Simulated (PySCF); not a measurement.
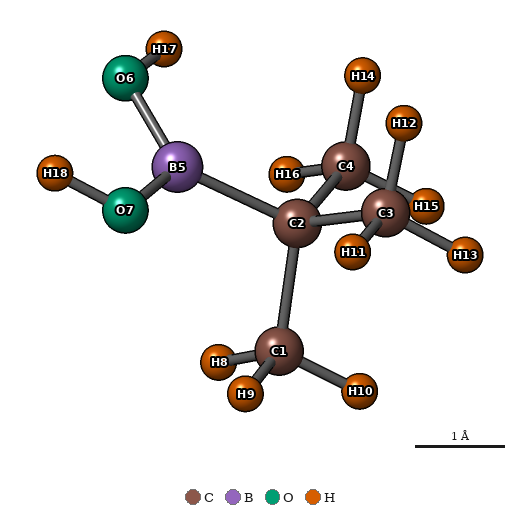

*The input geometry (ball-and-stick view, seen at a tilt; atoms are numbered from 1 in the order of the input).*

Bond lengths as drawn: B–C 1.57 Å, B–O 1.31 to 1.32 Å, C–C 1.49 Å, C–H 1.05 to 1.06 Å and H–O 0.93 Å.

**Excited-state calculation of C4H11BO2**

C4H11BO2, SMILES CC(C)(C)B(O)O, computed with TDA LC-wPBE/pcSseg-0, vertical, gas phase, core orbitals frozen in the response (PySCF 2.14.0).

The run did not end well. The geometry comes from this level: GFN2-xTB, altered.

**Output**
```
final grid: 137552 points
cycle   1  E = -333.3751539666  dE =  1.753e+00  |g| = 7.507e-01  |ddm| = 3.870e+00
cycle   2  E = -333.4191653069  dE = -4.401e-02  |g| = 6.624e-01  |ddm| = 1.414e+00
cycle   3  E = -333.4881418028  dE = -6.898e-02  |g| = 4.195e-02  |ddm| = 6.051e-01
cycle   4  E = -333.4886979920  dE = -5.562e-04  |g| = 1.689e-02  |ddm| = 8.922e-02
cycle   5  E = -333.4887704805  dE = -7.249e-05  |g| = 2.690e-03  |ddm| = 2.281e-02
cycle   6  E = -333.4887736197  dE = -3.139e-06  |g| = 8.539e-04  |ddm| = 8.374e-03
cycle   7  E = -333.4887737932  dE = -1.735e-07  |g| = 4.280e-04  |ddm| = 1.496e-03
cycle   8  E = -333.4887738656  dE = -7.244e-08  |g| = 8.117e-05  |ddm| = 7.720e-04
cycle   9  E = -333.4887738680  dE = -2.369e-09  |g| = 1.989e-05  |ddm| = 1.897e-04
cycle  10  E = -333.4887738682  dE = -1.692e-10  |g| = 6.895e-06  |ddm| = 6.318e-05
converged SCF energy = -333.4887738682

Static polarisability (au): isotropic 48.581, principal 44.894 49.505 51.345

Singlet excitations
state   eV       nm        f      main configurations
  1   9.5077    130.4   0.09915   H->L+1 0.99
  2   9.8945    125.3   0.00195   H->L 0.99
  3  10.9114    113.6   0.00125   H-1->L 0.53, H-1->L+2 0.24, H-3->L 0.23
  4  11.1338    111.4   0.00716   H-2->L+1 0.84, H-4->L+1 0.13
  5  11.2057    110.6   0.01488   H-3->L+1 0.58, H-1->L+1 0.35
  6  11.2300    110.4   0.00139   H-4->L+1 0.81, H-2->L+1 0.10
```

This output came from the following input.

**Input**
```
{"job": {"kind": "uv", "xc": "LC-wPBE", "basis": "pcSseg-0", "nstates": 6, "ntriplets": 0, "tda": true, "max_iter": 1, "scf": {"max_cycle": 84}}, "charge": 0, "multiplicity": 1}
C      0.085378    -1.185696    -1.042077
C     -0.170595    -0.093150    -0.061577
C     -1.175219     0.837736    -0.648619
C     -0.743735    -0.692649     1.175454
B      1.166396     0.686452     0.213169
O      1.720676     0.807424     1.404578
O      1.773020     1.251608    -0.798146
H      0.776281    -1.882000    -0.652369
H      0.484393    -0.784733    -1.931059
H     -0.811543    -1.695475    -1.269962
H     -0.786384     1.282716    -1.521033
H     -1.418070     1.604547     0.034845
H     -2.059982     0.316768    -0.897207
H     -0.968473     0.053511     1.889178
H     -1.638875    -1.205887     0.950198
H     -0.071986    -1.385773     1.605309
H      1.272073     0.398064     2.105354
H      2.558149     1.692664    -0.567346
```

The first line tells a small driver script what to run in PySCF; the rest is the geometry in Å.

Run as:
```bash
OMP_NUM_THREADS=1 python <driver script> task.json out
```

**What the run reported**

- outcome: not converged
- total energy: −333.488774 hartree
- HOMO: −10.83 eV
- LUMO: 4.04 eV
- dipole moment: 1.60 D
- mean polarisability: 48.58 a.u.
- lowest excitation: 9.51 eV
- hardware: 1 CPU thread, shared host
- wall time: 12 s
- peak memory: 0.54 GiB

**Diagnosis**

Some settings of this run were drawn to be unusual or wrong. The run did not converge. At least one of its steps failed, so the values that rest on that step are not results. Checks after the run noted: response equations did not converge.

Hardware used: one thread of Arm Neoverse V1. The machine was shared with other jobs.
